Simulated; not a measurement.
## Geometry relaxation, with input and output: Ga4N4Cl (part 1 of 3)

The run: geometry relaxation of Ga4N4Cl (slab, 9 atoms in the cell). Method and program: DFT PBE+D3(BJ), scalar-relativistic, plane waves, PAW, PAW set soft_1, spin-polarised.

The input holds or restrains some coordinates. Figures and captions count atoms from 1; the log counts them from 0 in places.

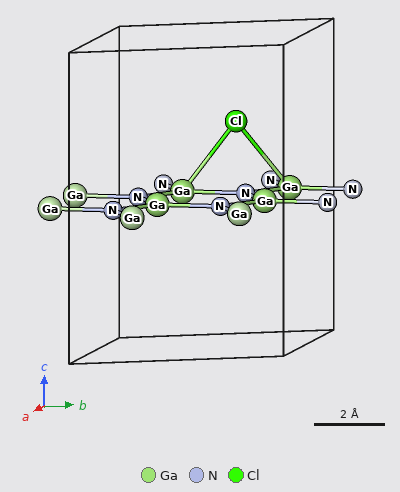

The structure as given in the input (ball-and-stick view of the cell of the calculation, with the vacuum cut short, seen slightly off an axis; neighbours outside the cell are drawn fainter).

**Summary**

```json
{"quantity": "outcome", "value": "converged under the restraints of the input"}
{"quantity": "electrons treated", "value": "79"}
{"quantity": "free energy", "value": "−17748.8353 eV"}
{"quantity": "work function, top face", "value": "6.67 eV"}
{"quantity": "work function, bottom face", "value": "4.75 eV"}
{"quantity": "Fermi energy", "value": "−2.824 eV"}
{"quantity": "gap on the k-point mesh", "value": "0.83 eV"}
{"quantity": "net moment of the cell", "value": "1.00 μB"}
{"quantity": "integrated absolute moment", "value": "1.10 μB"}
{"quantity": "final volume", "value": "552.08 Å³"}
{"quantity": "work function (upper face)", "value": "6.67 eV"}
{"quantity": "largest force (length of the vector) at the end, held atoms and coordinates included", "value": "1.167 eV/Å"}
{"quantity": "hardware", "value": "2 threads of Arm Neoverse N1, 98 GiB of memory available, shared host"}
{"quantity": "wall time", "value": "4.4 min (CPU time 8.4 min)"}
{"quantity": "peak memory", "value": "1 GiB"}
```

**Input**
```yaml
crystal:
  lattice:
    - [6.413145719, -1.0e-10, 0.0]
    - [-3.2065728594, 5.5539471108, 0.0]
    - [0.0, 0.0, 15.5]
  atoms:
    - { symbol: Ga, position: [0.1666666667, 0.3333333333, 0.2580645161] }
    - { symbol: Ga, position: [0.1666666667, 0.8333333333, 0.2580645161] }
    - { symbol: Ga, position: [0.6666666667, 0.3333333333, 0.2580645161] }
    - { symbol: Ga, position: [0.6666666667, 0.8333333333, 0.2580645161] }
    - { symbol: "N", position: [0.3333333333, 0.1666666667, 0.2580645161] }
    - { symbol: "N", position: [0.3333333333, 0.6666666667, 0.2580645161] }
    - { symbol: "N", position: [0.8333333333, 0.1666666667, 0.2580645161] }
    - { symbol: "N", position: [0.8333333333, 0.6666666667, 0.2580645161] }
    - { symbol: Cl, position: [0.1666666667, 0.5833333333, 0.3849201326], spin: 1.0 }
basis:
  ecutwfc: 420
kpoints:
  mp_grid: { grid: [6, 6, 1] }
hamiltonian:
  xc: pbe
  pseudopotentials: { kind: paw, paw: { folder: soft_1 } }
  dispersion: d3bj
scf:
  occupations: { method: gaussian, width: 0.05 }
output:
  forces: true
  eigenvalues: true
  populations: true
magnetization:
  spin_polarized: true
relax:
  adjacent_minimum: "off"
  f_tol: 0.025
  max_steps: 16
  constraints: [{ sites: [0, 1, 2, 3, 4, 5, 6, 7] }, { sites: [8], fix: xy }]
efield:
  axis: 3
  dipole_correction: true
  ramp_width: 0.04
```

Launched with:
```bash
dft run input.yaml --threads 2 --pin off --max-ram 6144MiB --backend cpu --events-out ev --progress --plain --runs-dir out
```

**What the program printed**
```
Engine: dft, aarch64-unknown-linux-gnu
Pseudopotentials: kind: paw
Pseudopotential: Ga, paw, valence charge 13, recommended cutoff 420 eV (normal), [file]
Pseudopotential: N, paw, valence charge 5, recommended cutoff 420 eV (normal), [file]
Pseudopotential: Cl, paw, valence charge 7, recommended cutoff 420 eV (normal), [file]
Functional definition: PBE
  parameter kappa = 0.804
  parameter beta = 0.06672455060314922
  exchange = pbe_x(kappa = kappa, mu = beta*pi^2/3)
  correlation = pbe_c(beta = beta)
Crystal: 9 atoms, lattice volume = 552.083 Å³
Basis set: ecut = 420 eV, 10863 PW (Γ), exchange–correlation on 90×90×216 points (8 copies of the dense FFT grid, shifted against one another)
Bands: 49, of which v1, the nominal top of the filled ones, is band 40 counted from 1 (39 counted from 0)
Symmetry: 2 space group operations
k-points: 13 of 36 (time reversal used)
Non-local potential: Ga, projectors of the file, l = 0: 2, l = 1: 2, l = 2: 3, l = 3: 1
Non-local potential: N, projectors of the file, l = 0: 2, l = 1: 2, l = 2: 1
Non-local potential: Cl, projectors of the file, l = 0: 2, l = 1: 2, l = 2: 1
PAW form: soft (Blöchl's): semilocal exchange-correlation on the pseudo side does not see the compensation charge
PAW one-centre angular grid: Ga, 590 points (default); XC on 64 Gauss nodes
PAW one-centre angular grid: N, 110 points (default); XC on 64 Gauss nodes
PAW one-centre angular grid: Cl, 110 points (default); XC on 64 Gauss nodes
Initial density: superposition of atomic densities (neutral atoms: chi_scale 0, normalization atom)
Starting moments: Σ|m| = 1 μB on 1 of 9 sites
Initial wavefunctions: pseudopotential atomic-orbital guess
Functional: x = pbe(κ = 0.804, μ = 0.2195149727645171), c = pbe(β = 0.06672455060314922)
SCF iter   1: F=—  HF=-17758.750564 eV  |F-HF|=—  |Δ(HF+E_count)|=         —  Δρ=3.94e-2 (↑3.94e-2 ↓3.72e-2)  dr2=3.99e1  dr2_m=2.36e-1  M=1.000 μB ∫|m|=1.034 μB  β_m=0.30  ethr=3.10e-3  p=0.000 e·Å  D=3.52e-6 V/Å  ΔV_dip=-0.00 eV  dr2_dipole=6.01e-5  V_vac-E_F(+/−)=7.47/7.47 eV  ⟨swp⟩=7.0  Hψ=5739  notcnv=0  defer=4
efield: sawtooth ramp at fractional position 0.8015 (placed from the atoms, in the widest stretch of the axis that holds none; the zero of the levels goes with the place), width 0.0400; the density the first Hamiltonian is built on has a dipole p = 0.000 e·Å; the dipole correction subtracts the counter field D = 3.52e-6 V/Å, which shifts the + side's vacuum level by -0.00 eV against the − side's; the planar-averaged density in the ramp window peaks in size at 5.6e-6 e/Å³
preconditioner: auto → Resta (q_TF=auto, 1.973 Å⁻¹)  ε∞=1.9  [insulator: Δε(μ)=0.471 eV  Ē_g=14.949 eV  σ=0.050 eV  W_gap=1.00  n_scr=56 (ndim 8)  ℏωp=14.0 eV  f_vac=0.678  D(μ)=0.00/eV (n_scr^D=0)  ε∞_Penn≈1.9  vacuum switching on, ρ_ref=1.6e-2 e/Å³]
spin=Collinear: Resta preconditioning applied to the charge; magnetization (m = ρ↑ − ρ↓) channel mixes plain (no charge-response kernel on spin).
SCF iter   2: F=—  HF=-17748.823922 eV  |F-HF|=—  |Δ(HF+E_count)|=    9.93e0  Δρ=1.44e-2 (↑1.32e-2 ↓1.44e-2)  dr2=3.33e0  dr2_m=2.15e-1  M=1.000 μB ∫|m|=1.030 μB  β_m=0.30  ethr=3.10e-3  p=-0.007 e·Å  D=-2.22e-3 V/Å  ΔV_dip=0.03 eV  dr2_dipole=4.59e-2  V_vac-E_F(+/−)=5.99/5.95 eV  ⟨swp⟩=3.3  Hψ=3010  notcnv=0  defer=74  κ⁻¹=1.0e0(r=1)
SCF iter   3: F=—  HF=-17748.294888 eV  |F-HF|=—  |Δ(HF+E_count)|=   5.29e-1  Δρ=9.67e-3 (↑8.42e-3 ↓9.67e-3)  dr2=7.13e-1  dr2_m=1.07e-1  M=1.000 μB ∫|m|=1.034 μB  β_m=0.30  ethr=3.10e-3  p=-0.140 e·Å  D=-4.58e-2 V/Å  ΔV_dip=0.71 eV  dr2_dipole=3.97e-3  V_vac-E_F(+/−)=5.68/4.97 eV  ⟨swp⟩=2.7  Hψ=1999  notcnv=0  defer=66  κ⁻¹=2.1e-2(r=2)
SCF iter   4: F=—  HF=-17748.275531 eV  |F-HF|=—  |Δ(HF+E_count)|=   1.94e-2  Δρ=5.55e-3 (↑4.65e-3 ↓5.55e-3)  dr2=1.81e-1  dr2_m=5.78e-2  M=1.000 μB ∫|m|=1.041 μB  β_m=0.30  ethr=9.03e-4  p=-0.202 e·Å  D=-6.61e-2 V/Å  ΔV_dip=1.02 eV  dr2_dipole=8.00e-5  V_vac-E_F(+/−)=5.50/4.48 eV  ⟨swp⟩=3.2  Hψ=1584  notcnv=0  defer=66  κ⁻¹=4.5e-3(r=3)
SCF iter   5: F=—  HF=-17748.293643 eV  |F-HF|=—  |Δ(HF+E_count)|=   1.81e-2  Δρ=2.82e-3 (↑2.73e-3 ↓2.82e-3)  dr2=1.28e-2  dr2_m=3.46e-2  M=1.000 μB ∫|m|=1.047 μB  β_m=0.30  ethr=2.30e-4  p=-0.236 e·Å  D=-7.73e-2 V/Å  ΔV_dip=1.20 eV  dr2_dipole=5.83e-5  V_vac-E_F(+/−)=5.39/4.20 eV  ⟨swp⟩=3.8  Hψ=2104  notcnv=0  defer=66  κ⁻¹=6.5e-4(r=4)
SCF iter   6: F=—  HF=-17748.309234 eV  |F-HF|=—  |Δ(HF+E_count)|=   1.56e-2  Δρ=2.13e-3 (↑2.13e-3 ↓2.08e-3)  dr2=1.52e-3  dr2_m=2.19e-2  M=1.000 μB ∫|m|=1.053 μB  β_m=1.20  ethr=1.63e-5  p=-0.237 e·Å  D=-7.76e-2 V/Å  ΔV_dip=1.20 eV  dr2_dipole=8.20e-5  V_vac-E_F(+/−)=5.38/4.17 eV  ⟨swp⟩=2.4  Hψ=2387  notcnv=0  defer=64
Mixer restart at iter 6: flushing history
spin-set hold released at iteration 6 (site moments contracting): the magnetisation degrees of freedom join the quasi-Newton model from the next iteration; the mixer history was flushed
SCF iter   7: F=—  HF=-17748.326043 eV  |F-HF|=—  |Δ(HF+E_count)|=   1.68e-2  Δρ=4.78e-4 (↑2.80e-4 ↓4.78e-4)  dr2=2.84e-3  dr2_m=2.69e-4  M=1.000 μB ∫|m|=1.076 μB  β_m=0.32  ethr=1.93e-6  p=-0.241 e·Å  D=-7.90e-2 V/Å  ΔV_dip=1.22 eV  dr2_dipole=2.93e-4  V_vac-E_F(+/−)=5.37/4.15 eV  ⟨swp⟩=3.0  Hψ=3043  notcnv=0  defer=64
density mixer auto → msr1: gapped (density of states about μ 0.18 of a free-electron gas's, 56 screened modes)
SCF iter   8: F=—  HF=-17748.327604 eV  |F-HF|=—  |Δ(HF+E_count)|=   1.56e-3  Δρ=2.64e-4 (↑2.64e-4 ↓2.30e-4)  dr2=5.64e-4  dr2_m=1.14e-4  M=1.000 μB ∫|m|=1.077 μB  β_m=0.48  ethr=1.93e-6  p=-0.250 e·Å  D=-8.18e-2 V/Å  ΔV_dip=1.27 eV  dr2_dipole=9.09e-6  V_vac-E_F(+/−)=5.40/4.13 eV  ⟨swp⟩=2.0  Hψ=2214  notcnv=0  defer=64
SCF iter   9: F=—  HF=-17748.329171 eV  |F-HF|=—  |Δ(HF+E_count)|=   1.57e-3  Δρ=1.61e-4 (↑9.17e-5 ↓1.61e-4)  dr2=3.21e-4  dr2_m=2.92e-5  M=1.000 μB ∫|m|=1.080 μB  β_m=0.53  ethr=7.14e-7  p=-0.252 e·Å  D=-8.25e-2 V/Å  ΔV_dip=1.28 eV  dr2_dipole=1.53e-5  V_vac-E_F(+/−)=5.39/4.11 eV  ⟨swp⟩=2.1  Hψ=2280  notcnv=0  defer=63
SCF iter  10: F=—  HF=-17748.329541 eV  |F-HF|=—  |Δ(HF+E_count)|=   3.70e-4  Δρ=5.42e-5 (↑5.42e-5 ↓3.47e-5)  dr2=2.13e-5  dr2_m=5.54e-6  M=1.000 μB ∫|m|=1.081 μB  β_m=0.51  ethr=4.06e-7  p=-0.254 e·Å  D=-8.33e-2 V/Å  ΔV_dip=1.29 eV  dr2_dipole=6.15e-7  V_vac-E_F(+/−)=5.40/4.11 eV  ⟨swp⟩=2.0  Hψ=2255  notcnv=0  defer=63
iter 11 did not close the SCF: its close was put off for a magnetic moment that had not settled (scf_convergence_deferred on its scf_iter line)
SCF iter  11: F=-17748.329548 eV  HF=-17748.329547 eV  |F-HF|=1.79e-6  |Δ(HF+E_count)|=   5.42e-6  Δρ=2.54e-5 (↑1.95e-5 ↓2.54e-5)  dr2=2.17e-6  dr2_m=1.94e-6  M=1.000 μB ∫|m|=1.081 μB  β_m=0.69  ethr=1.98e-8  p=-0.255 e·Å  D=-8.36e-2 V/Å  ΔV_dip=1.30 eV  dr2_dipole=3.23e-9  V_vac-E_F(+/−)=5.40/4.10 eV  ⟨swp⟩=17.7  Hψ=6971  notcnv=0
SCF iter  12: F=-17748.329549 eV  HF=-17748.329550 eV  |F-HF|=1.38e-6  |Δ(HF+E_count)|=   3.26e-6  Δρ=1.18e-5 (↑8.77e-6 ↓1.18e-5)  dr2=1.74e-6  dr2_m=1.52e-7  M=1.000 μB ∫|m|=1.081 μB  ethr=2.75e-9  p=-0.255 e·Å  D=-8.36e-2 V/Å  ΔV_dip=1.30 eV  dr2_dipole=1.21e-8  V_vac-E_F(+/−)=5.40/4.10 eV  ⟨swp⟩=5.8  Hψ=4168  notcnv=0
SCF 1 converged in 12 iterations: F = -17748.329549 eV  dr2 = 1.74e-6
  greatest PAW one-centre occupation: 0.996 electrons in one spin orbital (limit 2), on the Ga atom at site 1 (counted from 0), in its partial waves of l = 2
relax step   1: F+E_penalty+E_count = -17748.32954853 eV  Δ(F+E_penalty+E_count) = +0.000e0 eV  max|allowed force component| = 3.064e0 eV/Å  Δτ_max = 0.0000 Å  (12 SCF iters, dr2 threshold 1.56e-5 eV, accepted)
Initial density: handed on by an earlier stage of this run
Starting moments: Σ|m| = 1 μB on 1 of 9 sites; this step starts from the density that it was given
Initial wavefunctions: those handed on with the density
iter 1 solved again at ethr=1.02e-4 eV; its pass at ethr=3.10e-3 eV (dr2=8.05e-2 eV) is discarded
SCF iter   1: F=—  HF=-17748.724049 eV  |F-HF|=—  |Δ(HF+E_count)|=         —  Δρ=3.37e-3 (↑1.39e-3 ↓3.37e-3)  dr2=7.72e-2  dr2_m=1.83e-2  M=1.000 μB ∫|m|=1.088 μB  β_m=1.20  ethr=1.02e-4  p=-0.255 e·Å  D=-8.36e-2 V/Å  ΔV_dip=1.30 eV  dr2_dipole=9.33e-3  V_vac-E_F(+/−)=5.90/4.61 eV  ⟨swp⟩=1.6  Hψ=4428  notcnv=0  defer=63
efield: sawtooth ramp at fractional position 0.8015 (handed on by an earlier solve), width 0.0400; the density the first Hamiltonian is built on has a dipole p = -0.255 e·Å; the dipole correction subtracts the counter field D = -8.36e-2 V/Å, which shifts the + side's vacuum level by +1.30 eV against the − side's; the planar-averaged density in the ramp window peaks in size at 5.6e-6 e/Å³
preconditioner: auto → Resta (q_TF=auto, 1.973 Å⁻¹)  ε∞=1.9  [insulator: Δε(μ)=0.945 eV  Ē_g=14.594 eV  σ=0.050 eV  W_gap=1.00  n_scr=56 (ndim 8)  ℏωp=14.0 eV  f_vac=0.705  D(μ)=0.00/eV (n_scr^D=0)  ε∞_Penn≈1.9  vacuum switching on, ρ_ref=1.5e-2 e/Å³]
spin=Collinear: Resta preconditioning applied to the charge; magnetization (m = ρ↑ − ρ↓) channel mixes plain (no charge-response kernel on spin).
SCF iter   2: F=—  HF=-17748.730075 eV  |F-HF|=—  |Δ(HF+E_count)|=   6.03e-3  Δρ=1.19e-3 (↑9.83e-4 ↓1.19e-3)  dr2=1.50e-2  dr2_m=4.01e-4  M=1.000 μB ∫|m|=1.088 μB  β_m=1.20  ethr=9.77e-5  p=-0.300 e·Å  D=-9.85e-2 V/Å  ΔV_dip=1.53 eV  dr2_dipole=5.30e-4  V_vac-E_F(+/−)=6.06/4.53 eV  ⟨swp⟩=3.0  Hψ=2589  notcnv=0  defer=63  κ⁻¹=1.0e0(r=1)
density mixer auto → broyden: gapped, with many states about μ (density of states about μ 0.27 of a free-electron gas's, 56 screened modes)
SCF iter   3: F=—  HF=-17748.728307 eV  |F-HF|=—  |Δ(HF+E_count)|=   1.77e-3  Δρ=7.09e-4 (↑6.43e-4 ↓7.09e-4)  dr2=5.31e-3  dr2_m=3.97e-5  M=1.000 μB ∫|m|=1.090 μB  β_m=1.20  ethr=1.89e-5  p=-0.314 e·Å  D=-1.03e-1 V/Å  ΔV_dip=1.59 eV  dr2_dipole=9.13e-9  V_vac-E_F(+/−)=6.09/4.50 eV  ⟨swp⟩=2.0  Hψ=1807  notcnv=0  defer=63  κ⁻¹=4.7e-2(r=2)
SCF iter   4: F=—  HF=-17748.727502 eV  |F-HF|=—  |Δ(HF+E_count)|=   8.04e-4  Δρ=3.22e-4 (↑3.22e-4 ↓3.00e-4)  dr2=1.07e-3  dr2_m=3.74e-5  M=1.000 μB ∫|m|=1.089 μB  β_m=1.20  ethr=6.72e-6  p=-0.314 e·Å  D=-1.03e-1 V/Å  ΔV_dip=1.60 eV  dr2_dipole=1.38e-5  V_vac-E_F(+/−)=6.10/4.50 eV  ⟨swp⟩=2.1  Hψ=1779  notcnv=0  defer=63  κ⁻¹=1.6e-2(r=3)
SCF iter   5: F=—  HF=-17748.727468 eV  |F-HF|=—  |Δ(HF+E_count)|=   3.48e-5  Δρ=1.22e-4 (↑1.11e-4 ↓1.22e-4)  dr2=1.85e-4  dr2_m=2.86e-6  M=1.000 μB ∫|m|=1.089 μB  β_m=1.20  ethr=1.36e-6  p=-0.317 e·Å  D=-1.04e-1 V/Å  ΔV_dip=1.61 eV  dr2_dipole=2.89e-7  V_vac-E_F(+/−)=6.11/4.50 eV  ⟨swp⟩=2.0  Hψ=1790  notcnv=0  defer=63  κ⁻¹=3.3e-3(r=4)
SCF iter   6: F=-17748.727478 eV  HF=-17748.727476 eV  |F-HF|=2.00e-6  |Δ(HF+E_count)|=   7.98e-6  Δρ=4.67e-5 (↑4.67e-5 ↓4.44e-5)  dr2=2.98e-5  dr2_m=7.05e-7  M=1.000 μB ∫|m|=1.089 μB  ethr=1.27e-7  p=-0.318 e·Å  D=-1.04e-1 V/Å  ΔV_dip=1.61 eV  dr2_dipole=8.72e-8  V_vac-E_F(+/−)=6.11/4.50 eV  ⟨swp⟩=13.0  Hψ=6279  notcnv=0
SCF 2 converged in 6 iterations: F = -17748.727478 eV  dr2 = 2.98e-5
relax step   2: F+E_penalty+E_count = -17748.72747762 eV  Δ(F+E_penalty+E_count) = -3.979e-1 eV  max|allowed force component| = 1.164e0 eV/Å  Δτ_max = 0.1950 Å  (6 SCF iters, dr2 threshold 1.00e-4 eV, accepted)
SCF iter   1: F=—  HF=-17748.831480 eV  |F-HF|=—  |Δ(HF+E_count)|=         —  Δρ=3.31e-3 (↑1.11e-3 ↓3.31e-3)  dr2=7.46e-2  dr2_m=1.65e-2  M=1.000 μB ∫|m|=1.095 μB  β_m=1.20  ethr=8.86e-4  p=-0.318 e·Å  D=-1.04e-1 V/Å  ΔV_dip=1.61 eV  dr2_dipole=8.97e-3  V_vac-E_F(+/−)=6.42/4.81 eV  ⟨swp⟩=4.0  Hψ=3320  notcnv=0  defer=57
efield: sawtooth ramp at fractional position 0.8015 (handed on by an earlier solve), width 0.0400; the density the first Hamiltonian is built on has a dipole p = -0.318 e·Å; the dipole correction subtracts the counter field D = -1.04e-1 V/Å, which shifts the + side's vacuum level by +1.61 eV against the − side's; the planar-averaged density in the ramp window peaks in size at 5.6e-6 e/Å³
preconditioner: auto → Resta (q_TF=auto, 1.973 Å⁻¹)  ε∞=1.9  [insulator: Δε(μ)=0.787 eV  Ē_g=14.546 eV  σ=0.050 eV  W_gap=1.00  n_scr=56 (ndim 8)  ℏωp=14.0 eV  f_vac=0.700  D(μ)=0.00/eV (n_scr^D=0)  ε∞_Penn≈1.9  vacuum switching on, ρ_ref=1.5e-2 e/Å³]
spin=Collinear: Resta preconditioning applied to the charge; magnetization (m = ρ↑ − ρ↓) channel mixes plain (no charge-response kernel on spin).
SCF iter   2: F=—  HF=-17748.836612 eV  |F-HF|=—  |Δ(HF+E_count)|=   5.13e-3  Δρ=1.34e-3 (↑9.50e-4 ↓1.34e-3)  dr2=1.55e-2  dr2_m=9.45e-4  M=1.000 μB ∫|m|=1.096 μB  β_m=1.20  ethr=9.45e-5  p=-0.363 e·Å  D=-1.19e-1 V/Å  ΔV_dip=1.85 eV  dr2_dipole=7.75e-5  V_vac-E_F(+/−)=6.58/4.74 eV  ⟨swp⟩=3.0  Hψ=2451  notcnv=0  defer=56  κ⁻¹=1.0e0(r=1)
density mixer auto → broyden: gapped, with many states about μ (density of states about μ 0.41 of a free-electron gas's, 56 screened modes)
SCF iter   3: F=—  HF=-17748.835408 eV  |F-HF|=—  |Δ(HF+E_count)|=   1.20e-3  Δρ=7.66e-4 (↑6.87e-4 ↓7.66e-4)  dr2=6.42e-3  dr2_m=3.71e-5  M=1.000 μB ∫|m|=1.096 μB  β_m=1.20  ethr=1.96e-5  p=-0.368 e·Å  D=-1.21e-1 V/Å  ΔV_dip=1.87 eV  dr2_dipole=7.99e-6  V_vac-E_F(+/−)=6.60/4.73 eV  ⟨swp⟩=2.0  Hψ=1459  notcnv=0  defer=56  κ⁻¹=4.6e-2(r=2)
SCF iter   4: F=—  HF=-17748.834442 eV  |F-HF|=—  |Δ(HF+E_count)|=   9.66e-4  Δρ=3.31e-4 (↑3.25e-4 ↓3.31e-4)  dr2=1.45e-3  dr2_m=7.68e-5  M=1.000 μB ∫|m|=1.095 μB  β_m=1.20  ethr=8.13e-6  p=-0.366 e·Å  D=-1.20e-1 V/Å  ΔV_dip=1.86 eV  dr2_dipole=7.39e-5  V_vac-E_F(+/−)=6.60/4.74 eV  ⟨swp⟩=2.0  Hψ=1775  notcnv=0  defer=56  κ⁻¹=1.3e-2(r=3)
SCF iter   5: F=—  HF=-17748.834390 eV  |F-HF|=—  |Δ(HF+E_count)|=   5.23e-5  Δρ=1.42e-4 (↑1.36e-4 ↓1.42e-4)  dr2=2.55e-4  dr2_m=2.58e-6  M=1.000 μB ∫|m|=1.095 μB  β_m=1.20  ethr=1.83e-6  p=-0.371 e·Å  D=-1.22e-1 V/Å  ΔV_dip=1.89 eV  dr2_dipole=1.76e-7  V_vac-E_F(+/−)=6.62/4.73 eV  ⟨swp⟩=2.0  Hψ=1900  notcnv=0  defer=56  κ⁻¹=4.3e-3(r=4)
iter 6 did not close the SCF: its close was put off for a magnetic moment that had not settled (scf_convergence_deferred on its scf_iter line)
SCF iter   6: F=-17748.834406 eV  HF=-17748.834406 eV  |F-HF|=1.62e-7  |Δ(HF+E_count)|=   1.61e-5  Δρ=5.76e-5 (↑5.66e-5 ↓5.76e-5)  dr2=5.06e-5  dr2_m=1.14e-6  M=1.000 μB ∫|m|=1.095 μB  β_m=1.20  ethr=1.07e-7  p=-0.372 e·Å  D=-1.22e-1 V/Å  ΔV_dip=1.89 eV  dr2_dipole=3.44e-7  V_vac-E_F(+/−)=6.62/4.73 eV  ⟨swp⟩=13.1  Hψ=6512  notcnv=0  κ⁻¹=4.4e-4(r=5)
SCF iter   7: F=-17748.834416 eV  HF=-17748.834414 eV  |F-HF|=1.73e-6  |Δ(HF+E_count)|=   8.10e-6  Δρ=1.85e-5 (↑1.85e-5 ↓1.78e-5)  dr2=3.64e-6  dr2_m=1.37e-7  M=1.000 μB ∫|m|=1.095 μB  ethr=6.41e-8  p=-0.372 e·Å  D=-1.22e-1 V/Å  ΔV_dip=1.89 eV  dr2_dipole=1.06e-8  V_vac-E_F(+/−)=6.62/4.73 eV  ⟨swp⟩=5.6  Hψ=5054  notcnv=0
SCF 3 converged in 7 iterations: F = -17748.834416 eV  dr2 = 3.64e-6
  greatest PAW one-centre occupation: 0.996 electrons in one spin orbital (limit 2), on the Ga atom at site 3 (counted from 0), in its partial waves of l = 2
relax step   3: F+E_penalty+E_count = -17748.83441582 eV  Δ(F+E_penalty+E_count) = -1.069e-1 eV  max|allowed force component| = 8.596e-2 eV/Å  Δτ_max = 0.1857 Å  (7 SCF iters, dr2 threshold 8.46e-5 eV, accepted)
```
